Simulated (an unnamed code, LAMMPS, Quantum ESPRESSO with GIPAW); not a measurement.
# Melt-quench, DFT and GIPAW on a model borate glass, part 2 of 3

LAMMPS, the unnamed code and Quantum ESPRESSO with GIPAW; PBE.

So far: Melt and quench; Relaxing the model.

**2. Relaxing the model (continued)**

Level of this step: DFT, PBE, plane-wave PAW, default files, scalar-relativistic, relaxation (unnamed code).

Relaxation path (22 of 36):

```csv
step,energy less that of the first step (eV),largest force component (eV/Å),pressure (GPa),volume (Å³)
1,0.0000,2.4578,-5.53,414.99
3,-2.1745,0.5962,1.25,388.90
4,-2.3172,0.4540,0.60,388.84
6,-2.4549,0.2100,-0.10,389.07
8,-2.5190,0.1919,-0.04,387.59
9,-2.5376,0.2450,0.57,384.32
11,-2.5815,0.1910,0.17,385.84
13,-2.5970,0.1694,0.13,385.62
14,-2.6078,0.1109,0.05,385.59
16,-2.6128,0.4743,-0.57,385.22
18,-2.6633,0.4007,-0.07,385.00
19,-2.7026,0.6953,-0.20,385.05
21,-3.0420,0.4792,-0.52,393.83
23,-3.2603,0.4505,0.25,394.02
24,-3.3807,0.4723,-0.31,394.68
26,-3.6880,0.3417,-0.21,395.56
28,-3.7520,0.4588,-0.22,399.16
29,-3.7355,0.4774,0.62,393.25
31,-3.8376,0.1029,-0.06,397.48
33,-3.8492,0.0937,0.00,397.51
34,-3.8461,0.2791,-0.10,397.61
36*,-3.7889,0.0269,-0.31,397.86
```

Relaxation steps marked * repeat the geometry before them on a plane-wave basis chosen anew for their cell, so energy and pressure can jump there. Other such steps can lie between the rows shown. Relaxation steps 16, 29, 32, 34 were tried and not accepted.

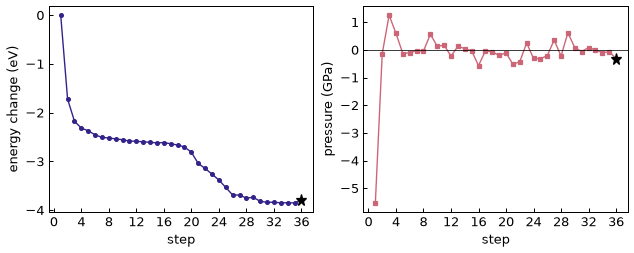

Energy and pressure along the relaxation. Stars mark steps on a basis chosen anew.

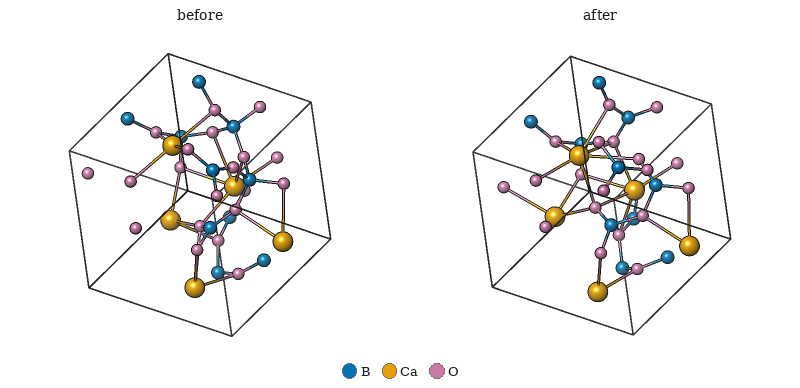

The structure before and after the relaxation, drawn at the same scale. Bonds to atoms that aren't drawn are left out.

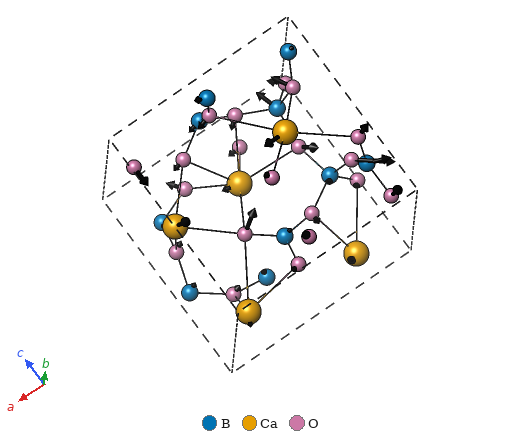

Displacements in the relaxation, scaled, measured against the changing cell; the longest in the cell stands for 1.45 Å. Bonds to atoms that aren't drawn are left out.

| cell as run | before | after | change |
| --- | --- | --- | --- |
| a (Å) | 7.459 | 7.355 | -1.4 % |
| b (Å) | 7.459 | 7.355 | -1.4 % |
| c (Å) | 7.459 | 7.355 | -1.4 % |
| volume (Å³/atom) | 11.86 | 11.37 | -4.1 % |

The atoms that moved most (Å, as changes of fractional coordinates times the final cell):

| atom | dx | dy | dz | length |
| --- | --- | --- | --- | --- |
| O26 | -1.088 | 0.211 | -0.930 | 1.447 |
| Ca14 | -0.189 | 1.105 | -0.319 | 1.166 |
| O28 | -0.607 | 0.719 | 0.344 | 1.002 |
| O21 | -0.190 | 0.926 | -0.153 | 0.958 |
| O18 | -0.347 | 0.629 | -0.515 | 0.884 |
| Ca11 | 0.546 | -0.620 | 0.133 | 0.837 |
| O20 | -0.101 | -0.493 | -0.601 | 0.784 |
| B2 | 0.228 | 0.090 | 0.710 | 0.751 |

The relaxed structure:

```cif
data_structure
_symmetry_space_group_name_H-M 'P 1'
_symmetry_Int_Tables_number 1
_cell_length_a 7.3549
_cell_length_b 7.3549
_cell_length_c 7.3549
_cell_angle_alpha 90.000
_cell_angle_beta 90.000
_cell_angle_gamma 90.000
_cell_volume 397.86
loop_
_atom_site_label
_atom_site_type_symbol
_atom_site_fract_x
_atom_site_fract_y
_atom_site_fract_z
_atom_site_occupancy
B1 B 0.60147 0.99100 0.29613 1
B2 B 0.21825 0.45349 0.89440 1
B3 B 0.04405 0.77641 0.91436 1
B4 B 0.49442 0.46620 0.28965 1
B5 B 0.92207 0.07346 0.41402 1
B6 B 0.84512 0.00082 0.74995 1
B7 B 0.57312 0.53610 0.92159 1
B8 B 0.54489 0.91267 0.93297 1
B9 B 0.17870 0.35204 0.40259 1
B10 B 0.98296 0.77512 0.24569 1
Ca11 Ca 0.37001 0.73403 0.62222 1
Ca12 Ca 0.84883 0.34276 0.09041 1
Ca13 Ca 0.25977 0.09903 0.09893 1
Ca14 Ca 0.86089 0.57267 0.57390 1
Ca15 Ca 0.53883 0.21875 0.66622 1
O16 O 0.52464 0.93233 0.13361 1
O17 O 0.11270 0.31569 0.94426 1
O18 O 0.15578 0.46979 0.53710 1
O19 O 0.06089 0.20898 0.34703 1
O20 O 0.95573 0.84501 0.76351 1
O21 O 0.03799 0.86358 0.08010 1
O22 O 0.39991 0.43791 0.84898 1
O23 O 0.33330 0.35546 0.28384 1
O24 O 0.57082 0.72775 0.86958 1
O25 O 0.76442 0.09444 0.28766 1
O26 O 0.93253 0.60321 0.25129 1
O27 O 0.51025 0.96724 0.45373 1
O28 O 0.56518 0.50718 0.45530 1
O29 O 0.15358 0.63409 0.87863 1
O30 O 0.39165 0.99268 0.84110 1
O31 O 0.72192 0.44631 0.83402 1
O32 O 0.86336 0.11338 0.60177 1
O33 O 0.71587 0.03768 0.87602 1
O34 O 0.99273 0.88576 0.40018 1
O35 O 0.57634 0.50534 0.12649 1
```

**3. Field gradients**

Nuclei with spin above ½ feel the field gradient, which sets the width and offset of their lines. It is a ground-state property, so one SCF run gives it.

This step: DFT, PBE, plane waves, default PAW files, scalar-relativistic, field gradients, on the relaxed atoms.

The input, input.yaml:

```yaml
crystal:
  lattice:
    - [7.35487319, 0.0, 0.0]
    - [0.0, 7.35487319, 0.0]
    - [0.0, 0.0, 7.35487319]
  atoms:
    - { symbol: B, position: [0.60146997, -0.00899816, 0.29613222] }
    - { symbol: B, position: [0.2182451, 0.45349199, 0.89439508] }
[... 27 atom lines left out ...]
    - { symbol: O, position: [0.39165447, -0.00732206, 0.84110411] }
    - { symbol: O, position: [0.72191602, 0.44631235, 0.83401557] }
    - { symbol: O, position: [0.86336048, 0.11338388, 0.60177413] }
    - { symbol: O, position: [0.71587015, 0.0376784, 0.87601565] }
    - { symbol: O, position: [-0.00727431, 0.88575941, 0.4001822] }
    - { symbol: O, position: [0.57633846, 0.50534434, 0.1264883] }
  symmetry: { detect: false }
kpoints:
  mp_grid: { grid: [2, 2, 2] }
scf:
  occupations: { method: fixed }
hamiltonian:
  xc: pbe
  pseudopotentials: { kind: paw, frozen_core: stored }
output:
  forces: true
  stress: true
  efg: { quadrupole_moments_barn: { B: 0.04059, Ca: -0.0408, O: -0.02558 } }
```

On the command line:

```console
> dft run input.yaml --threads 2 --pin off --max-ram 5120MiB --backend cpu --events-out ev --progress --plain --runs-dir out
```

Numbers of over 12 decimals in the logs are rounded to 6 here.

Output:

```text
[... set-up, SCF cycles and energies left out ...]
--- PAW observables at the nuclei: V_zz in 10²¹ V/m², potentials from the cell's mean, atoms counted from 1 ---
  atom   1  B  V_zz =    +2.443037   η = 0.4691   by run symmetry: not_imposed   C_q = +2.3977 MHz
            electrostatic potential = -321.411569 V   contact ρ = none
  atom   2  B  V_zz =    +2.343867   η = 0.7897   by run symmetry: not_imposed   C_q = +2.3004 MHz
            electrostatic potential = -321.197099 V   contact ρ = none
  atom   3  B  V_zz =    +2.579041   η = 0.0132   by run symmetry: not_imposed   C_q = +2.5312 MHz
            electrostatic potential = -320.067401 V   contact ρ = none
  atom   4  B  V_zz =    +2.441760   η = 0.5192   by run symmetry: not_imposed   C_q = +2.3965 MHz
            electrostatic potential = -321.095211 V   contact ρ = none
  atom   5  B  V_zz =    +0.266420   η = 0.3767   by run symmetry: not_imposed   C_q = +0.2615 MHz
            electrostatic potential = -319.802306 V   contact ρ = none
  atom   6  B  V_zz =    +2.608772   η = 0.4014   by run symmetry: not_imposed   C_q = +2.5604 MHz
            electrostatic potential = -320.661826 V   contact ρ = none
  atom   7  B  V_zz =    -1.178892   η = 0.7386   by run symmetry: not_imposed   C_q = -1.1570 MHz
            electrostatic potential = -320.561300 V   contact ρ = none
  atom   8  B  V_zz =    -1.174570   η = 0.9689   by run symmetry: not_imposed   C_q = -1.1528 MHz
            electrostatic potential = -320.561035 V   contact ρ = none
  atom   9  B  V_zz =    +2.241932   η = 0.5990   by run symmetry: not_imposed   C_q = +2.2004 MHz
            electrostatic potential = -321.117605 V   contact ρ = none
  atom  10  B  V_zz =    +2.217252   η = 0.8216   by run symmetry: not_imposed   C_q = +2.1761 MHz
            electrostatic potential = -321.343532 V   contact ρ = none
  atom  11  Ca V_zz =    +3.262761   η = 0.7003   by run symmetry: not_imposed   C_q = -3.2188 MHz
            electrostatic potential = -2212.651859 V   contact ρ = none
  atom  12  Ca V_zz =    +2.588915   η = 0.1192   by run symmetry: not_imposed   C_q = -2.5541 MHz
            electrostatic potential = -2213.781875 V   contact ρ = none
  atom  13  Ca V_zz =    -4.277427   η = 0.7480   by run symmetry: not_imposed   C_q = +4.2199 MHz
            electrostatic potential = -2213.452947 V   contact ρ = none
  atom  14  Ca V_zz =    +5.269093   η = 0.7060   by run symmetry: not_imposed   C_q = -5.1982 MHz
            electrostatic potential = -2212.774454 V   contact ρ = none
  atom  15  Ca V_zz =    -3.678051   η = 0.8090   by run symmetry: not_imposed   C_q = +3.6285 MHz
            electrostatic potential = -2213.251922 V   contact ρ = none
  atom  16  O  V_zz =   +10.642798   η = 0.4023   by run symmetry: not_imposed   C_q = -6.5828 MHz
            electrostatic potential = -620.102413 V   contact ρ = none
  atom  17  O  V_zz =    -5.976454   η = 0.8040   by run symmetry: not_imposed   C_q = +3.6966 MHz
            electrostatic potential = -621.106889 V   contact ρ = none
  atom  18  O  V_zz =    -5.442723   η = 0.7964   by run symmetry: not_imposed   C_q = +3.3664 MHz
            electrostatic potential = -621.032008 V   contact ρ = none
  atom  19  O  V_zz =   +10.716852   η = 0.3285   by run symmetry: not_imposed   C_q = -6.6286 MHz
            electrostatic potential = -619.632036 V   contact ρ = none
  atom  20  O  V_zz =    +9.176897   η = 0.6523   by run symmetry: not_imposed   C_q = -5.6761 MHz
            electrostatic potential = -618.917013 V   contact ρ = none
  atom  21  O  V_zz =    +9.139706   η = 0.7516   by run symmetry: not_imposed   C_q = -5.6531 MHz
            electrostatic potential = -619.082153 V   contact ρ = none
  atom  22  O  V_zz =    +9.025724   η = 0.6308   by run symmetry: not_imposed   C_q = -5.5826 MHz
            electrostatic potential = -620.246435 V   contact ρ = none
  atom  23  O  V_zz =    +9.295500   η = 0.3845   by run symmetry: not_imposed   C_q = -5.7495 MHz
            electrostatic potential = -619.527045 V   contact ρ = none
  atom  24  O  V_zz =   +11.115658   η = 0.4826   by run symmetry: not_imposed   C_q = -6.8753 MHz
            electrostatic potential = -620.608088 V   contact ρ = none
  atom  25  O  V_zz =    +9.754949   η = 0.8015   by run symmetry: not_imposed   C_q = -6.0336 MHz
[...]
atom  26  O  V_zz =    -5.450983   η = 0.6993   by run symmetry: not_imposed   C_q = +3.3716 MHz
[...]
atom  27  O  V_zz =    -6.679086   η = 0.4156   by run symmetry: not_imposed   C_q = +4.1312 MHz
[...]
atom  28  O  V_zz =    -7.600648   η = 0.3666   by run symmetry: not_imposed   C_q = +4.7012 MHz
            electrostatic potential = -620.743089 V   contact ρ = none
  atom  29  O  V_zz =   +10.579244   η = 0.4349   by run symmetry: not_imposed   C_q = -6.5435 MHz
            electrostatic potential = -619.188437 V   contact ρ = none
  atom  30  O  V_zz =    +5.944711   η = 0.0598   by run symmetry: not_imposed   C_q = -3.6769 MHz
            electrostatic potential = -621.602722 V   contact ρ = none
  atom  31  O  V_zz =    +6.513068   η = 0.2337   by run symmetry: not_imposed   C_q = -4.0285 MHz
            electrostatic potential = -621.697907 V   contact ρ = none
  atom  32  O  V_zz =    +9.721775   η = 0.3588   by run symmetry: not_imposed   C_q = -6.0131 MHz
            electrostatic potential = -619.647627 V   contact ρ = none
  atom  33  O  V_zz =    +8.955904   η = 0.9454   by run symmetry: not_imposed   C_q = -5.5394 MHz
            electrostatic potential = -620.102579 V   contact ρ = none
  atom  34  O  V_zz =    +9.988036   η = 0.4768   by run symmetry: not_imposed   C_q = -6.1778 MHz
            electrostatic potential = -619.972574 V   contact ρ = none
  atom  35  O  V_zz =   +11.635994   η = 0.6848   by run symmetry: not_imposed   C_q = -7.1971 MHz
            electrostatic potential = -620.188038 V   contact ρ = none
```

The job ended after 15 s (2 threads of Intel Xeon at 2.30GHz, shared host; peak memory 0.96 GiB).

The largest coupling is 7.2 MHz, on O35 (bridging B-O-B).

**4. Ground state in pw.x**

gipaw.x reads the ground state of pw.x, so the SCF is repeated there with files that carry the core reconstruction and a tight threshold. One k-point at (¼, ¼, ¼) stands for the zone, which converges faster than Γ at the same cost.

A patched development version of Quantum ESPRESSO. The PAW files were made with ld1.x from the pslibrary 1.0.0 recipes, with GIPAW reconstruction switched on.

The input, scf.in:

```
&control
  calculation = 'scf'
  prefix = 'x'
  outdir = './tmp/'
  pseudo_dir = './'
/
&system
  ibrav = 0
  nat = 35
  ntyp = 3
  ecutwfc = 50
  ecutrho = 330
  nbnd = 100
  nosym = .true.
/
&electrons
  conv_thr = 1.0d-09
  mixing_beta = 0.7
  electron_maxstep = 100
/
ATOMIC_SPECIES
  B 10.810 B.pbe-n-kjpaw_psl.1.0.0-gipaw.UPF
  Ca 40.078 Ca.pbe-spn-kjpaw_psl.1.0.0-gipaw.UPF
  O 15.999 O.pbe-n-kjpaw_psl.1.0.0-gipaw.UPF
CELL_PARAMETERS angstrom
  7.35487319 0.00000000 0.00000000
  0.00000000 7.35487319 0.00000000
  0.00000000 0.00000000 7.35487319
ATOMIC_POSITIONS crystal
  B 0.60146997 -0.00899816 0.29613222
  B 0.21824510 0.45349199 0.89439508
  B 0.04405383 0.77641421 0.91435835
  B 0.49442248 0.46620363 0.28964710
  B 0.92206662 0.07346068 0.41401944
  B 0.84511702 0.00081506 0.74995431
  B 0.57312405 0.53609922 0.92158595
  B 0.54488538 0.91266709 0.93296650
  B 0.17869532 0.35204237 0.40258953
  B -0.01703676 0.77511974 0.24568853
  Ca 0.37001048 0.73403074 0.62221766
  Ca 0.84882699 0.34276187 0.09040502
  Ca 0.25976985 0.09903070 0.09892510
  Ca 0.86089372 0.57266759 0.57389584
  Ca 0.53883117 0.21874611 0.66622094
  O 0.52463525 0.93233342 0.13361491
  O 0.11269832 0.31569344 0.94425897
  O 0.15577681 0.46979018 0.53709552
  O 0.06088647 0.20897639 0.34702834
  O 0.95573020 0.84501213 0.76350602
  O 0.03798854 0.86358442 0.08010354
  O 0.39991207 0.43791280 0.84897558
  O 0.33330068 0.35545746 0.28384458
  O 0.57081901 0.72774869 0.86958066
  O 0.76441688 0.09444026 0.28765912
  O -0.06746564 0.60321144 0.25129144
  O 0.51025013 0.96723791 0.45373326
  O 0.56517559 0.50717507 0.45529542
  O 0.15357722 0.63408523 0.87862710
  O 0.39165447 -0.00732206 0.84110411
  O 0.72191602 0.44631235 0.83401557
  O 0.86336048 0.11338388 0.60177413
  O 0.71587015 0.03767840 0.87601565
  O -0.00727431 0.88575941 0.40018220
  O 0.57633846 0.50534434 0.12648830
K_POINTS crystal
  1
  0.25 0.25 0.25 1
```

On the command line:

```console
> mpirun -np 4 pw.x -in scf.in > scf.out
```

Output:

```text
WARNING: with nosym the typed k points are used as they stand, and they do not fill a uniform mesh. If they are an irreducible set, use K_POINTS automatic, or type the whole mesh

     bravais-lattice index     =            0
     lattice parameter (alat)  =      13.8987  a.u.
     unit-cell volume          =    2684.8632 (a.u.)^3
     number of atoms/cell      =           35
     number of atomic types    =            3
     number of electrons       =       200.00
     number of Kohn-Sham states=          100
     kinetic-energy cutoff     =      50.0000  Ry
     charge density cutoff     =     330.0000  Ry
     scf convergence threshold =      1.0E-09
     mixing beta               =       0.7000
     number of iterations used =            8  plain     mixing
     Exchange-correlation= SLA-PW-PBX-PBC
                           (   1   4   3   4   0   0   0)
[...]
B                 3.00    10.81000     B ( 1.00)
     Ca               10.00    40.07800     Ca( 1.00)
     O                 6.00    15.99900     O ( 1.00)

     No symmetry found
[...]
number of k points=     1
[...]
Dense  grid:   271985 G-vectors     FFT dimensions: (  81,  81,  81)

     Smooth grid:   128203 G-vectors     FFT dimensions: (  64,  64,  64)

     Check: negative core charge=   -0.000004

     Initial potential from superposition of free atoms

     starting charge     199.9729, renormalised to     200.0000
     Starting wfcs are  160 randomized atomic wfcs

     Self-consistent Calculation

     iteration #  1     ecut=    50.00 Ry     beta= 0.70
     Davidson diagonalization with overlap
     ethr =  1.00E-02,  avg # of iterations =  2.0

     total energy              =   -1614.46292120 Ry
     estimated scf accuracy    <       7.94929299 Ry

     iteration #  2     ecut=    50.00 Ry     beta= 0.70
     Davidson diagonalization with overlap
     ethr =  3.97E-03,  avg # of iterations =  7.0

     negative rho (up, down):  1.091E-04 0.000E+00

     total energy              =   -1617.89016074 Ry
     estimated scf accuracy    <       5.25601872 Ry

     iteration #  3     ecut=    50.00 Ry     beta= 0.70
     Davidson diagonalization with overlap
     ethr =  2.63E-03,  avg # of iterations =  6.0

     negative rho (up, down):  1.200E-04 0.000E+00

     total energy              =   -1618.96374497 Ry
     estimated scf accuracy    <       0.62737397 Ry

     iteration #  4     ecut=    50.00 Ry     beta= 0.70
     Davidson diagonalization with overlap
     ethr =  3.14E-04,  avg # of iterations =  5.0

     negative rho (up, down):  3.104E-05 0.000E+00

     total energy              =   -1619.21937010 Ry
     estimated scf accuracy    <       0.18662027 Ry

     iteration #  5     ecut=    50.00 Ry     beta= 0.70
     Davidson diagonalization with overlap
     ethr =  9.33E-05,  avg # of iterations =  5.0

     negative rho (up, down):  8.644E-07 0.000E+00

     total energy              =   -1619.25515283 Ry
     estimated scf accuracy    <       0.03824276 Ry

     iteration #  6     ecut=    50.00 Ry     beta= 0.70
     Davidson diagonalization with overlap
     ethr =  1.91E-05,  avg # of iterations = 10.0

     negative rho (up, down):  8.371E-05 0.000E+00

     total energy              =   -1619.29822545 Ry
     estimated scf accuracy    <       0.07936560 Ry

[...]
negative rho (up, down):  1.740E-04 0.000E+00

[...]
total energy              =   -1619.30762263 Ry
[...]
iteration # 22     ecut=    50.00 Ry     beta= 0.70
     Davidson diagonalization with overlap
     ethr =  2.05E-11,  avg # of iterations = 10.0

     negative rho (up, down):  1.222E-04 0.000E+00

     total energy              =   -1619.30762269 Ry
     estimated scf accuracy    <       0.00000003 Ry

     iteration # 23     ecut=    50.00 Ry     beta= 0.70
     Davidson diagonalization with overlap
     ethr =  1.59E-11,  avg # of iterations =  1.0

     negative rho (up, down):  1.223E-04 0.000E+00

     total energy              =   -1619.30762268 Ry
     estimated scf accuracy    <       0.00000002 Ry

     iteration # 24     ecut=    50.00 Ry     beta= 0.70
     Davidson diagonalization with overlap
     ethr =  8.42E-12,  avg # of iterations =  4.0

     negative rho (up, down):  1.223E-04 0.000E+00

     End of self-consistent calculation
     [one-electron energies left out]

!    total energy              =   -1619.30762268 Ry
     total all-electron energy =    -10314.993890 Ry
     estimated scf accuracy    <          9.5E-10 Ry

     The total energy is the sum of the following terms:
     one-electron contribution =    -442.75336712 Ry
     hartree contribution      =     328.61319720 Ry
     xc contribution           =    -241.77484429 Ry
     ewald contribution        =    -719.78846228 Ry
     one-center paw contrib.   =    -543.60414619 Ry

     convergence has been achieved in  24 iterations
[...]
JOB DONE.
```

(Part 2 of 3 ends here.)

[Banner, clock, file and message-heading lines were taken out of the pw.x and gipaw.x logs.]

[Logs are printed without paths, hosts, clocks, repeated set-up lines and the standing remarks that a program may print on its own settings, such as how far it seeks lower states.]

[Hosts, paths, dates, database ids (printed as entryN), source tags and the programs' standing remarks are cut or masked in the printed files.]

[Where a shifted k mesh is named, it is that of the shielding runs; field gradients and relaxations by the unnamed code can have run on the unshifted mesh.]

[This study's Quantum ESPRESSO runs used a patched development version (8.0dev).]
